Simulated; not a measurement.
**Molecular dynamics, with input and output: C2H6OS3 (part 1 of 3)**

System: C2H6OS3.
Method: RKS PBE0-D4/def2-SVP.

It belongs to a series of runs on one base structure; here: dynamics from the highest image of the converged band.

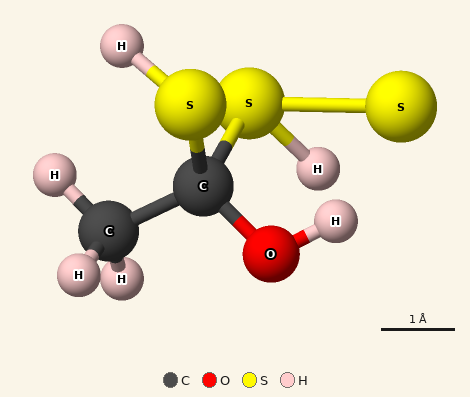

Fig. 1: The starting structure (ball-and-stick view, seen at a tilt). Bond lengths as drawn: C–C 1.51 Å, C–H 1.10 Å, C–O 1.34 Å, C–S 1.84 to 1.94 Å, H–O 1.00 Å, H–S 1.35 to 1.44 Å and S–S 2.14 Å.

**Summary**

| quantity | value |
| --- | --- |
| outcome | finished |
| mean temperature over the second half | 440 K |
| trajectory | 200 steps, 100 fs |
| ensemble | nve |
| temperature in the input | 300.0 K |
| time step | 0.5 fs |
| potential energy (last step) | −36694.3414 eV |
| mean-field energy (last step) | −36693.9982 eV |
| largest force (length of the vector) (last step) | 3.612 eV/Å |
| hardware | 2 threads of Arm Neoverse V1, 24 GiB of memory available, shared host |
| wall time | 16 min (CPU time 31 min) |
| peak memory | 0.34 GiB |

**Notes**

So short a trajectory is not equilibrated.

**The input**
```yaml
crystal:
  periodic: [false, false, false]
  atoms:
    - { symbol: C, position_ang: [-0.117208, -1.484568, 0.239391] }
    - { symbol: C, position_ang: [-0.154569, 0.022149, 0.287505] }
    - { symbol: O, position_ang: [0.663405, 0.512457, 1.234843] }
    - { symbol: S, position_ang: [-1.844357, 0.719556, 0.511767] }
    - { symbol: S, position_ang: [0.436908, 0.663981, -1.446112] }
    - { symbol: S, position_ang: [1.151697, 2.581171, -0.831468] }
    - { symbol: H, position_ang: [-0.739984, -1.876544, -0.576949] }
    - { symbol: H, position_ang: [-0.501389, -1.875468, 1.192381] }
    - { symbol: H, position_ang: [0.919928, -1.825687, 0.107274] }
    - { symbol: H, position_ang: [0.85518, 1.461398, 0.997604] }
    - { symbol: H, position_ang: [-2.405844, 0.095173, -0.547377] }
    - { symbol: H, position_ang: [1.813133, 0.951283, -1.135063] }
basis:
  gaussian: { orbitals: def2-SVP }
hamiltonian:
  xc: pbe0
  dispersion: d4
md:
  timestep: 0.5
  n_steps: 200
  ensemble: nve
  temperature: 300.0
  initial_velocities: maxwell_boltzmann
  seed: 9522
```

Command:
```bash
dft run input.yaml --threads 2 --pin off --max-ram 3072MiB --backend cpu --events-out ev --progress --plain --runs-dir out
```

**What the program printed**
```
Engine: dft, aarch64-unknown-linux-gnu
Functional definition: PBE0
  parameter a = 0.25
  parameter kappa = 0.804
  parameter beta = 0.06672455060314922
  exchange = (1 - a)*pbe_x(kappa = kappa, mu = beta*pi^2/3) + a*exact_x
  correlation = pbe_c(beta = beta)
1333 factors; integrals over basis functions are off by at most 2.9e-4 eV
mean field evaluation 1: about -36688.3288 eV, gradient 5.0e1 eV
mean field evaluation 2: about -36680.6992 eV, gradient 7.8e1 eV
mean field evaluation 4: about -36693.8096 eV, gradient 3.8e0 eV
mean field evaluation 8: about -36693.8966 eV, gradient 3.5e-1 eV
mean field evaluation 16: about -36693.8969 eV, gradient 4.9e-5 eV
mean field -36693.89687974 eV, -1348.4758383137 hartree, gradient 4.9e-5 eV, S^2 0.000000; 0 other end points of the search recorded, 0 dependent functions left out
the calculation of the forces begins
reference -36693.89690342 eV, -1348.4758391840 hartree; 37, 37 occupied and 89, 89 virtual orbitals, 1333 factors
md step     0: t =     0.00 fs  T =   300.0 K  F+E_penalty+E_count = -36694.23645857 eV  E_kin = 0.387780 eV  conserved = -36693.84867857 eV  (29 SCF iters)
these checks for a lower state are left out or cut short: starts, cluster_reference, orbital_swaps, neighbouring_geometries, increment
1333 factors; integrals over basis functions are off by at most 2.8e-4 eV
mean field -36693.89093808 eV, -1348.4756199617 hartree, gradient 2.2e-5 eV, S^2 0.000000; 0 other end points of the search recorded, 0 dependent functions left out
the calculation of the forces begins
reference -36693.89096177 eV, -1348.4756208325 hartree; 37, 37 occupied and 89, 89 virtual orbitals, 1333 factors
md step     1: t =     0.50 fs  T =   295.4 K  F+E_penalty+E_count = -36694.23055721 eV  E_kin = 0.381888 eV  conserved = -36693.84866902 eV  (33 SCF iters)
[... from here on the SCF iterations and repeated set-up lines of each step are left out, up to the last step ...]
md step     2: t =     1.00 fs  T =   282.3 K  F+E_penalty+E_count = -36694.21338601 eV  E_kin = 0.364851 eV  conserved = -36693.84853464 eV  (32 SCF iters)
md step     3: t =     1.50 fs  T =   262.3 K  F+E_penalty+E_count = -36694.18728001 eV  E_kin = 0.338989 eV  conserved = -36693.84829084 eV  (32 SCF iters)
md step     4: t =     2.00 fs  T =   238.5 K  F+E_penalty+E_count = -36694.15624694 eV  E_kin = 0.308261 eV  conserved = -36693.84798612 eV  (32 SCF iters)
md step     5: t =     2.50 fs  T =   214.7 K  F+E_penalty+E_count = -36694.12518059 eV  E_kin = 0.277487 eV  conserved = -36693.84769374 eV  (32 SCF iters)
md step     6: t =     3.00 fs  T =   194.4 K  F+E_penalty+E_count = -36694.09871931 eV  E_kin = 0.251230 eV  conserved = -36693.84748924 eV  (32 SCF iters)
md step     7: t =     3.50 fs  T =   180.0 K  F+E_penalty+E_count = -36694.08008555 eV  E_kin = 0.232662 eV  conserved = -36693.84742393 eV  (32 SCF iters)
md step     8: t =     4.00 fs  T =   172.4 K  F+E_penalty+E_count = -36694.07031338 eV  E_kin = 0.222810 eV  conserved = -36693.84750386 eV  (32 SCF iters)
md step     9: t =     4.50 fs  T =   170.6 K  F+E_penalty+E_count = -36694.06816892 eV  E_kin = 0.220481 eV  conserved = -36693.84768798 eV  (32 SCF iters)
md step    10: t =     5.00 fs  T =   172.4 K  F+E_penalty+E_count = -36694.07079001 eV  E_kin = 0.222885 eV  conserved = -36693.84790474 eV  (32 SCF iters)
md step    11: t =     5.50 fs  T =   175.4 K  F+E_penalty+E_count = -36694.07477779 eV  E_kin = 0.226695 eV  conserved = -36693.84808310 eV  (32 SCF iters)
md step    12: t =     6.00 fs  T =   177.3 K  F+E_penalty+E_count = -36694.07729806 eV  E_kin = 0.229122 eV  conserved = -36693.84817572 eV  (32 SCF iters)
md step    13: t =     6.50 fs  T =   176.9 K  F+E_penalty+E_count = -36694.07682216 eV  E_kin = 0.228652 eV  conserved = -36693.84816982 eV  (32 SCF iters)
md step    14: t =     7.00 fs  T =   174.3 K  F+E_penalty+E_count = -36694.07334355 eV  E_kin = 0.225261 eV  conserved = -36693.84808300 eV  (32 SCF iters)
md step    15: t =     7.50 fs  T =   170.3 K  F+E_penalty+E_count = -36694.06813328 eV  E_kin = 0.220185 eV  conserved = -36693.84794861 eV  (32 SCF iters)
md step    16: t =     8.00 fs  T =   166.7 K  F+E_penalty+E_count = -36694.06323493 eV  E_kin = 0.215432 eV  conserved = -36693.84780263 eV  (33 SCF iters)
md step    17: t =     8.50 fs  T =   165.0 K  F+E_penalty+E_count = -36694.06090958 eV  E_kin = 0.213236 eV  conserved = -36693.84767398 eV  (33 SCF iters)
md step    18: t =     9.00 fs  T =   166.8 K  F+E_penalty+E_count = -36694.06318552 eV  E_kin = 0.215606 eV  conserved = -36693.84757919 eV  (30 SCF iters)
md step    19: t =     9.50 fs  T =   173.3 K  F+E_penalty+E_count = -36694.07159032 eV  E_kin = 0.224067 eV  conserved = -36693.84752296 eV  (34 SCF iters)
md step    20: t =    10.00 fs  T =   185.3 K  F+E_penalty+E_count = -36694.08706680 eV  E_kin = 0.239566 eV  conserved = -36693.84750125 eV  (33 SCF iters)
md step    21: t =    10.50 fs  T =   203.1 K  F+E_penalty+E_count = -36694.11002615 eV  E_kin = 0.262519 eV  conserved = -36693.84750760 eV  (33 SCF iters)
md step    22: t =    11.00 fs  T =   226.6 K  F+E_penalty+E_count = -36694.14044969 eV  E_kin = 0.292912 eV  conserved = -36693.84753809 eV  (33 SCF iters)
md step    23: t =    11.50 fs  T =   255.6 K  F+E_penalty+E_count = -36694.17794643 eV  E_kin = 0.330349 eV  conserved = -36693.84759737 eV  (33 SCF iters)
md step    24: t =    12.00 fs  T =   289.3 K  F+E_penalty+E_count = -36694.22168841 eV  E_kin = 0.373990 eV  conserved = -36693.84769807 eV  (33 SCF iters)
md step    25: t =    12.50 fs  T =   326.8 K  F+E_penalty+E_count = -36694.27023229 eV  E_kin = 0.422380 eV  conserved = -36693.84785212 eV  (33 SCF iters)
md step    26: t =    13.00 fs  T =   366.2 K  F+E_penalty+E_count = -36694.32135921 eV  E_kin = 0.473305 eV  conserved = -36693.84805387 eV  (33 SCF iters, 3 dispersion substeps)
md step    27: t =    13.50 fs  T =   405.3 K  F+E_penalty+E_count = -36694.37217681 eV  E_kin = 0.523911 eV  conserved = -36693.84826543 eV  (33 SCF iters, 3 dispersion substeps)
md step    28: t =    14.00 fs  T =   442.0 K  F+E_penalty+E_count = -36694.41970273 eV  E_kin = 0.571290 eV  conserved = -36693.84841279 eV  (32 SCF iters, 3 dispersion substeps)
md step    29: t =    14.50 fs  T =   474.6 K  F+E_penalty+E_count = -36694.46193939 eV  E_kin = 0.613525 eV  conserved = -36693.84841473 eV  (32 SCF iters, 3 dispersion substeps)
md step    30: t =    15.00 fs  T =   503.5 K  F+E_penalty+E_count = -36694.49903368 eV  E_kin = 0.650801 eV  conserved = -36693.84823274 eV  (32 SCF iters, 3 dispersion substeps)
md step    31: t =    15.50 fs  T =   530.6 K  F+E_penalty+E_count = -36694.53377790 eV  E_kin = 0.685853 eV  conserved = -36693.84792458 eV  (32 SCF iters, 3 dispersion substeps)
md step    32: t =    16.00 fs  T =   559.4 K  F+E_penalty+E_count = -36694.57073359 eV  E_kin = 0.723086 eV  conserved = -36693.84764749 eV  (32 SCF iters, 3 dispersion substeps)
md step    33: t =    16.50 fs  T =   592.9 K  F+E_penalty+E_count = -36694.61397871 eV  E_kin = 0.766395 eV  conserved = -36693.84758337 eV  (31 SCF iters, 3 dispersion substeps)
md step    34: t =    17.00 fs  T =   631.9 K  F+E_penalty+E_count = -36694.66455796 eV  E_kin = 0.816736 eV  conserved = -36693.84782240 eV  (32 SCF iters, 3 dispersion substeps)
md step    35: t =    17.50 fs  T =   673.8 K  F+E_penalty+E_count = -36694.71924482 eV  E_kin = 0.870947 eV  conserved = -36693.84829755 eV  (32 SCF iters, 3 dispersion substeps)
md step    36: t =    18.00 fs  T =   713.8 K  F+E_penalty+E_count = -36694.77149889 eV  E_kin = 0.922670 eV  conserved = -36693.84882878 eV  (32 SCF iters, 3 dispersion substeps)
md step    37: t =    18.50 fs  T =   746.4 K  F+E_penalty+E_count = -36694.81398812 eV  E_kin = 0.964749 eV  conserved = -36693.84923896 eV  (30 SCF iters, 3 dispersion substeps)
md step    38: t =    19.00 fs  T =   767.2 K  F+E_penalty+E_count = -36694.84109668 eV  E_kin = 0.991659 eV  conserved = -36693.84943773 eV  (32 SCF iters, 3 dispersion substeps)
md step    39: t =    19.50 fs  T =   774.3 K  F+E_penalty+E_count = -36694.85022887 eV  E_kin = 1.000797 eV  conserved = -36693.84943150 eV  (31 SCF iters, 3 dispersion substeps)
md step    40: t =    20.00 fs  T =   767.8 K  F+E_penalty+E_count = -36694.84173987 eV  E_kin = 0.992457 eV  conserved = -36693.84928304 eV  (31 SCF iters, 3 dispersion substeps)
md step    41: t =    20.50 fs  T =   749.6 K  F+E_penalty+E_count = -36694.81805335 eV  E_kin = 0.968991 eV  conserved = -36693.84906236 eV  (32 SCF iters, 3 dispersion substeps)
md step    42: t =    21.00 fs  T =   722.4 K  F+E_penalty+E_count = -36694.78264822 eV  E_kin = 0.933827 eV  conserved = -36693.84882106 eV  (32 SCF iters, 3 dispersion substeps)
md step    43: t =    21.50 fs  T =   689.1 K  F+E_penalty+E_count = -36694.73931001 eV  E_kin = 0.890724 eV  conserved = -36693.84858578 eV  (32 SCF iters, 3 dispersion substeps)
md step    44: t =    22.00 fs  T =   652.5 K  F+E_penalty+E_count = -36694.69172685 eV  E_kin = 0.843359 eV  conserved = -36693.84836804 eV  (32 SCF iters, 3 dispersion substeps)
md step    45: t =    22.50 fs  T =   615.1 K  F+E_penalty+E_count = -36694.64329617 eV  E_kin = 0.795118 eV  conserved = -36693.84817807 eV  (33 SCF iters, 3 dispersion substeps)
md step    46: t =    23.00 fs  T =   579.4 K  F+E_penalty+E_count = -36694.59696631 eV  E_kin = 0.748938 eV  conserved = -36693.84802850 eV  (33 SCF iters, 3 dispersion substeps)
md step    47: t =    23.50 fs  T =   547.0 K  F+E_penalty+E_count = -36694.55503119 eV  E_kin = 0.707097 eV  conserved = -36693.84793445 eV  (33 SCF iters, 3 dispersion substeps)
md step    48: t =    24.00 fs  T =   519.1 K  F+E_penalty+E_count = -36694.51890097 eV  E_kin = 0.670996 eV  conserved = -36693.84790475 eV  (33 SCF iters, 3 dispersion substeps)
md step    49: t =    24.50 fs  T =   495.9 K  F+E_penalty+E_count = -36694.48896790 eV  E_kin = 0.641032 eV  conserved = -36693.84793586 eV  (33 SCF iters, 3 dispersion substeps)
md step    50: t =    25.00 fs  T =   477.1 K  F+E_penalty+E_count = -36694.46466432 eV  E_kin = 0.616652 eV  conserved = -36693.84801199 eV  (33 SCF iters, 3 dispersion substeps)
md step    51: t =    25.50 fs  T =   461.5 K  F+E_penalty+E_count = -36694.44470769 eV  E_kin = 0.596594 eV  conserved = -36693.84811326 eV  (33 SCF iters, 3 dispersion substeps)
md step    52: t =    26.00 fs  T =   448.1 K  F+E_penalty+E_count = -36694.42741284 eV  E_kin = 0.579186 eV  conserved = -36693.84822654 eV  (32 SCF iters, 3 dispersion substeps)
md step    53: t =    26.50 fs  T =   435.2 K  F+E_penalty+E_count = -36694.41091587 eV  E_kin = 0.562565 eV  conserved = -36693.84835074 eV  (32 SCF iters, 3 dispersion substeps)
md step    54: t =    27.00 fs  T =   421.4 K  F+E_penalty+E_count = -36694.39322362 eV  E_kin = 0.544730 eV  conserved = -36693.84849392 eV  (33 SCF iters, 3 dispersion substeps)
md step    55: t =    27.50 fs  T =   405.0 K  F+E_penalty+E_count = -36694.37213011 eV  E_kin = 0.523466 eV  conserved = -36693.84866430 eV  (33 SCF iters, 3 dispersion substeps)
md step    56: t =    28.00 fs  T =   384.0 K  F+E_penalty+E_count = -36694.34515830 eV  E_kin = 0.496307 eV  conserved = -36693.84885160 eV  (29 SCF iters, 3 dispersion substeps)
md step    57: t =    28.50 fs  T =   356.5 K  F+E_penalty+E_count = -36694.30977647 eV  E_kin = 0.460764 eV  conserved = -36693.84901280 eV  (32 SCF iters, 3 dispersion substeps)
md step    58: t =    29.00 fs  T =   321.1 K  F+E_penalty+E_count = -36694.26410947 eV  E_kin = 0.415046 eV  conserved = -36693.84906376 eV  (32 SCF iters, 3 dispersion substeps)
md step    59: t =    29.50 fs  T =   278.0 K  F+E_penalty+E_count = -36694.20822460 eV  E_kin = 0.359328 eV  conserved = -36693.84889648 eV  (32 SCF iters, 3 dispersion substeps)
md step    60: t =    30.00 fs  T =   230.0 K  F+E_penalty+E_count = -36694.14570104 eV  E_kin = 0.297270 eV  conserved = -36693.84843153 eV  (32 SCF iters, 3 dispersion substeps)
md step    61: t =    30.50 fs  T =   183.3 K  F+E_penalty+E_count = -36694.08465504 eV  E_kin = 0.236954 eV  conserved = -36693.84770145 eV  (32 SCF iters, 3 dispersion substeps)
md step    62: t =    31.00 fs  T =   147.1 K  F+E_penalty+E_count = -36694.03701017 eV  E_kin = 0.190099 eV  conserved = -36693.84691149 eV  (32 SCF iters, 3 dispersion substeps)
md step    63: t =    31.50 fs  T =   130.6 K  F+E_penalty+E_count = -36694.01524269 eV  E_kin = 0.168855 eV  conserved = -36693.84638787 eV  (32 SCF iters, 3 dispersion substeps)
md step    64: t =    32.00 fs  T =   140.1 K  F+E_penalty+E_count = -36694.02747322 eV  E_kin = 0.181079 eV  conserved = -36693.84639445 eV  (26 SCF iters, 3 dispersion substeps)
md step    65: t =    32.50 fs  T =   175.3 K  F+E_penalty+E_count = -36694.07359585 eV  E_kin = 0.226650 eV  conserved = -36693.84694565 eV  (32 SCF iters, 3 dispersion substeps)
md step    66: t =    33.00 fs  T =   230.0 K  F+E_penalty+E_count = -36694.14509238 eV  E_kin = 0.297299 eV  conserved = -36693.84779336 eV  (32 SCF iters, 3 dispersion substeps)
md step    67: t =    33.50 fs  T =   294.0 K  F+E_penalty+E_count = -36694.22868765 eV  E_kin = 0.380083 eV  conserved = -36693.84860468 eV  (32 SCF iters, 3 dispersion substeps)
md step    68: t =    34.00 fs  T =   357.6 K  F+E_penalty+E_count = -36694.31132780 eV  E_kin = 0.462171 eV  conserved = -36693.84915727 eV  (32 SCF iters, 3 dispersion substeps)
md step    69: t =    34.50 fs  T =   413.3 K  F+E_penalty+E_count = -36694.38365289 eV  E_kin = 0.534249 eV  conserved = -36693.84940413 eV  (33 SCF iters, 3 dispersion substeps)
md step    70: t =    35.00 fs  T =   457.6 K  F+E_penalty+E_count = -36694.44092411 eV  E_kin = 0.591509 eV  conserved = -36693.84941496 eV  (32 SCF iters, 3 dispersion substeps)
md step    71: t =    35.50 fs  T =   489.6 K  F+E_penalty+E_count = -36694.48214770 eV  E_kin = 0.632860 eV  conserved = -36693.84928809 eV  (31 SCF iters, 3 dispersion substeps)
md step    72: t =    36.00 fs  T =   510.3 K  F+E_penalty+E_count = -36694.50865884 eV  E_kin = 0.659560 eV  conserved = -36693.84909894 eV  (31 SCF iters, 3 dispersion substeps)
md step    73: t =    36.50 fs  T =   521.5 K  F+E_penalty+E_count = -36694.52297429 eV  E_kin = 0.674085 eV  conserved = -36693.84888930 eV  (30 SCF iters, 3 dispersion substeps)
md step    74: t =    37.00 fs  T =   525.6 K  F+E_penalty+E_count = -36694.52811642 eV  E_kin = 0.679439 eV  conserved = -36693.84867701 eV  (32 SCF iters, 3 dispersion substeps)
md step    75: t =    37.50 fs  T =   525.1 K  F+E_penalty+E_count = -36694.52727788 eV  E_kin = 0.678805 eV  conserved = -36693.84847323 eV  (30 SCF iters, 3 dispersion substeps)
md step    76: t =    38.00 fs  T =   522.5 K  F+E_penalty+E_count = -36694.52361617 eV  E_kin = 0.675328 eV  conserved = -36693.84828777 eV  (32 SCF iters, 3 dispersion substeps)
md step    77: t =    38.50 fs  T =   519.8 K  F+E_penalty+E_count = -36694.52006641 eV  E_kin = 0.671935 eV  conserved = -36693.84813168 eV  (31 SCF iters, 3 dispersion substeps)
md step    78: t =    39.00 fs  T =   519.2 K  F+E_penalty+E_count = -36694.51914049 eV  E_kin = 0.671125 eV  conserved = -36693.84801586 eV  (31 SCF iters, 3 dispersion substeps)
md step    79: t =    39.50 fs  T =   522.0 K  F+E_penalty+E_count = -36694.52273683 eV  E_kin = 0.674788 eV  conserved = -36693.84794888 eV  (32 SCF iters, 3 dispersion substeps)
md step    80: t =    40.00 fs  T =   529.2 K  F+E_penalty+E_count = -36694.53199456 eV  E_kin = 0.684059 eV  conserved = -36693.84793512 eV  (32 SCF iters, 3 dispersion substeps)
md step    81: t =    40.50 fs  T =   541.0 K  F+E_penalty+E_count = -36694.54721810 eV  E_kin = 0.699244 eV  conserved = -36693.84797430 eV  (33 SCF iters, 3 dispersion substeps)
md step    82: t =    41.00 fs  T =   556.9 K  F+E_penalty+E_count = -36694.56788211 eV  E_kin = 0.719821 eV  conserved = -36693.84806096 eV  (33 SCF iters, 3 dispersion substeps)
md step    83: t =    41.50 fs  T =   576.0 K  F+E_penalty+E_count = -36694.59271555 eV  E_kin = 0.744529 eV  conserved = -36693.84818664 eV  (32 SCF iters, 3 dispersion substeps)
md step    84: t =    42.00 fs  T =   596.9 K  F+E_penalty+E_count = -36694.61983866 eV  E_kin = 0.771497 eV  conserved = -36693.84834188 eV  (32 SCF iters, 3 dispersion substeps)
md step    85: t =    42.50 fs  T =   617.7 K  F+E_penalty+E_count = -36694.64691253 eV  E_kin = 0.798392 eV  conserved = -36693.84852039 eV  (32 SCF iters, 3 dispersion substeps)
md step    86: t =    43.00 fs  T =   636.3 K  F+E_penalty+E_count = -36694.67124422 eV  E_kin = 0.822522 eV  conserved = -36693.84872206 eV  (31 SCF iters, 3 dispersion substeps)
```
